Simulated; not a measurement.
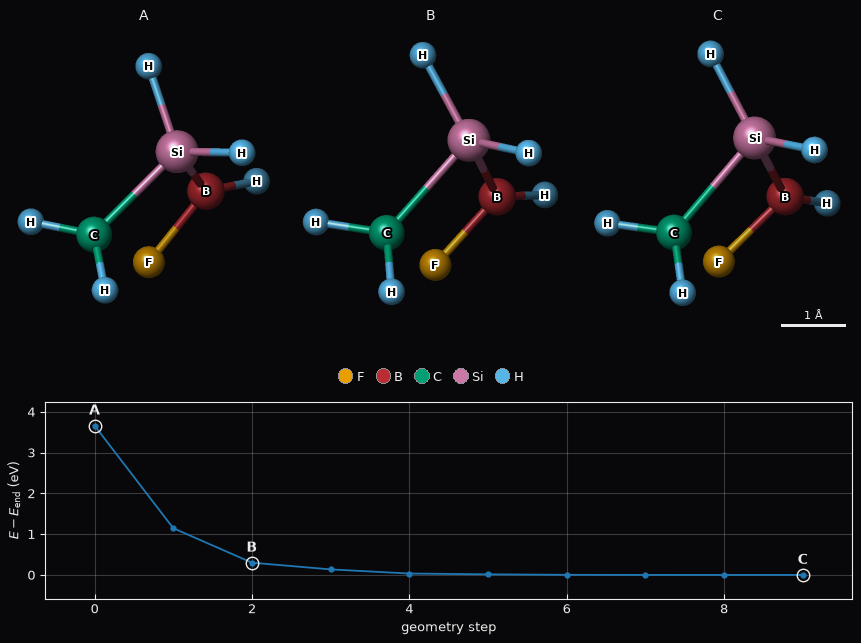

Frames of a relaxation of CH₅BFSi (charge +1), marked on the history of the run. The picture is a ball-and-stick view, seen from a free direction.



All numbers below come from RKS PBE-D4/def2-SVP.

The input:
```yaml
crystal:
  periodic: [false, false, false]
  atoms:
    - {symbol: F, position_ang: [-0.857329, 0.651941, -1.038106]}
    - {symbol: B, position_ang: [-0.179499, 1.240800, 0.086603]}
    - {symbol: C, position_ang: [-0.182086, -1.066058, -0.550094]}
    - {symbol: Si, position_ang: [0.525165, 0.032635, 0.753677]}
    - {symbol: H, position_ang: [-0.312030, 2.404962, 0.219235]}
    - {symbol: H, position_ang: [0.093512, -0.197505, 2.086760]}
    - {symbol: H, position_ang: [1.939101, 0.160934, 0.780592]}
    - {symbol: H, position_ang: [-1.072891, -1.610879, -0.367782]}
    - {symbol: H, position_ang: [0.392810, -1.328279, -1.401173]}
basis:
  gaussian: {orbitals: def2-SVP}
total_charge: 1
hamiltonian: {xc: pbe, dispersion: d4}
relax: {f_tol: 0.03, max_steps: 250}
```

Launched with:
```bash
dft run in.yaml --threads 2 --pin off --events-out ev --progress --plain --max-ram 4352MiB
```

Describe the path.

Answer. After 9 geometry steps the energy has fallen by 3.661 eV. Largest force component: 13 eV/Å at the start, 0.0077 eV/Å at the end. The atom that moves furthest after the best rigid fit is H5 (0.50 Å). By element the largest moves are H 0.50 Å, Si 0.29 Å, B 0.24 Å, C 0.13 Å, F 0.11 Å. Some distances before and after: B2–Si4 1.550 → 2.030 Å, F1–C3 1.909 → 1.697 Å, C3–Si4 1.846 → 1.955 Å, Si4–H6 1.420 → 1.494 Å. Bond angles that change, for instance: B2–Si4–C3 89.2° → 75.4°, Si4–B2–H5 140.6° → 152.2°, H6–Si4–H7 107.4° → 116.9°. Cost: 18 s on 2 threads of Intel Xeon Platinum 8175M @ 2.50GHz, with other jobs on the host. From step 0 to 2: H5 moves most (0.36 Å), energy −3.361 eV. From step 2 to 9: H5 moves most (0.16 Å), energy −0.300 eV.

```csv
step,"E − E(0), eV","largest force component, eV/Å"
0,0.0000,13.0496
1,-2.5153,5.3800
2,-3.3606,1.6879
3,-3.5248,1.7124
4,-3.6261,0.4264
5,-3.6456,0.3790
6,-3.6584,0.1266
7,-3.6604,0.0807
8,-3.6608,0.0355
9,-3.6608,0.0077
```
